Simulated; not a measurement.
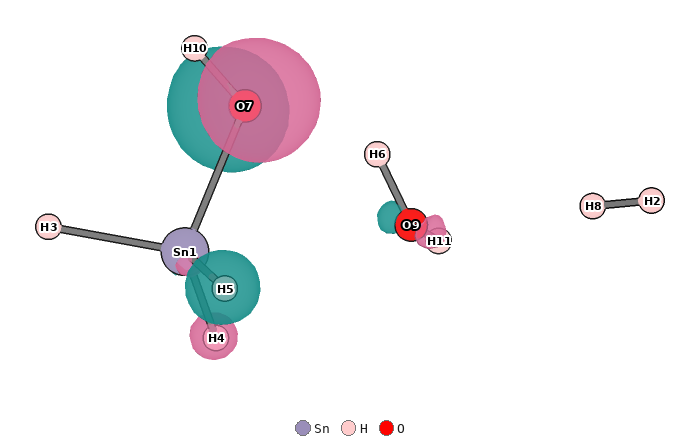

Figure 1: H4OSn···H2···H2O. The HOMO at ±0.2 Å⁻³ᐟ² (teal and pink are the two phases), seen across its widest extent.

Core potentials replace the inner electrons of Sn.

Theory: RKS r2SCAN/def2-SVP.

The calculation's input:

```
crystal:
  periodic: [false, false, false]
  atoms:
    - { symbol: Sn, position_ang: [-0.413912, 0.638968, -1.637524] }
    - { symbol: H, position_ang: [-0.338852, 1.427598, 1.25874] }
    - { symbol: H, position_ang: [-0.48989, 0.383398, -3.334035] }
    - { symbol: H, position_ang: [-1.954026, 0.601638, -0.912168] }
    - { symbol: H, position_ang: [0.498241, 2.038678, -1.265351] }
    - { symbol: H, position_ang: [0.61182, -1.290099, 1.387922] }
    - { symbol: O, position_ang: [0.492965, -1.005089, -0.852157] }
    - { symbol: H, position_ang: [-0.08532, 0.853833, 1.577443] }
    - { symbol: O, position_ang: [0.584606, -1.174278, 2.350844] }
    - { symbol: H, position_ang: [1.416493, -1.047932, -1.139757] }
    - { symbol: H, position_ang: [-0.322024, -1.426815, 2.566142] }
basis:
  gaussian: { orbitals: def2-SVP }
hamiltonian:
  xc: r2scan
relax:
  f_tol: 0.03
  max_steps: 50
output:
  orbitals: {}
```

Command:

```sh
dft run input.yaml --threads 2 --pin off --max-ram 3072MiB --backend cpu --events-out ev --progress --plain --runs-dir out
```

The fields are those of the relaxed geometry.

### What is the character of this orbital?

It lies mainly on O7 (about 70 %), Sn1 (about 10 %) and H5 (about 5 %); largely a lone pair of O7. Its energy is −6.97 eV.

The r2SCAN/def2-SVP relaxation behind this (11 atoms in its input) took 1.9 min (wall time) on 2 threads of Arm Neoverse V1, with a peak memory of 0.15 GiB. The host was shared, and the program was a development build.
